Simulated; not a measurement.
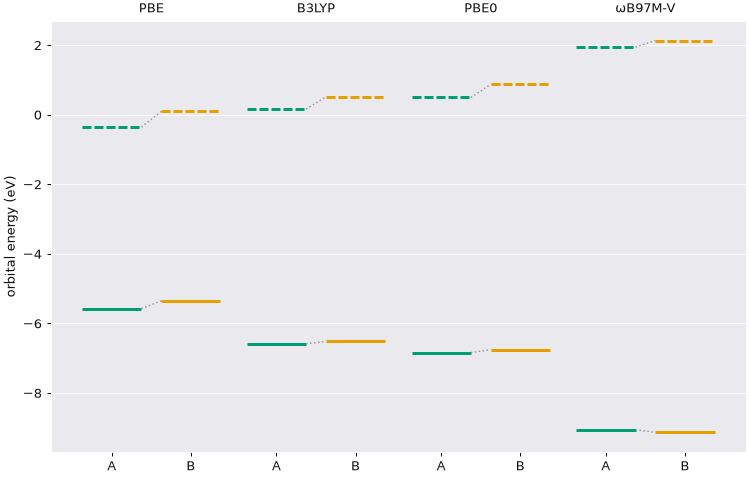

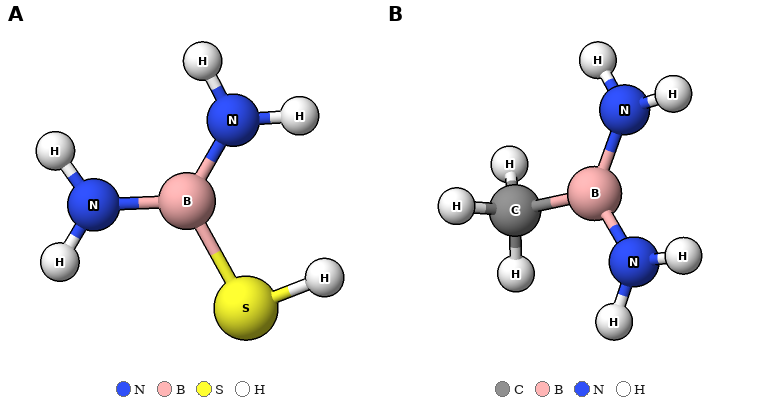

One change: A, BN₂H₅S (SMILES NB(N)S), becomes B, CH₇BN₂ (SMILES CB(N)N). SH on B is replaced by CH₃. HOMO (solid) and LUMO (dashed) computed in def2-TZVPP at PBE0-D4/def2-TZVP geometries, both minima by their frequencies, gas phase. Empty levels above zero depend strongly on the basis.

### What does the change do to HOMO and LUMO?

PBE: the HOMO rises by 0.22 eV, the LUMO rises by 0.45 eV, and the separation goes from 5.22 to 5.45 eV. B3LYP: the HOMO rises by 0.07 eV, the LUMO rises by 0.36 eV, and the separation goes from 6.74 to 7.03 eV. PBE0: the HOMO rises by 0.09 eV, the LUMO rises by 0.37 eV, and the separation goes from 7.33 to 7.62 eV. ωB97M-V: the HOMO falls by 0.08 eV, the LUMO rises by 0.19 eV, and the separation goes from 11.00 to 11.27 eV.

### Do the functionals agree on the effect?

Not on every direction; the HOMO shift lies between −0.08 and 0.22 eV and the LUMO shift between 0.19 and 0.45 eV, while the separations themselves differ by up to 5.8 eV between functionals.
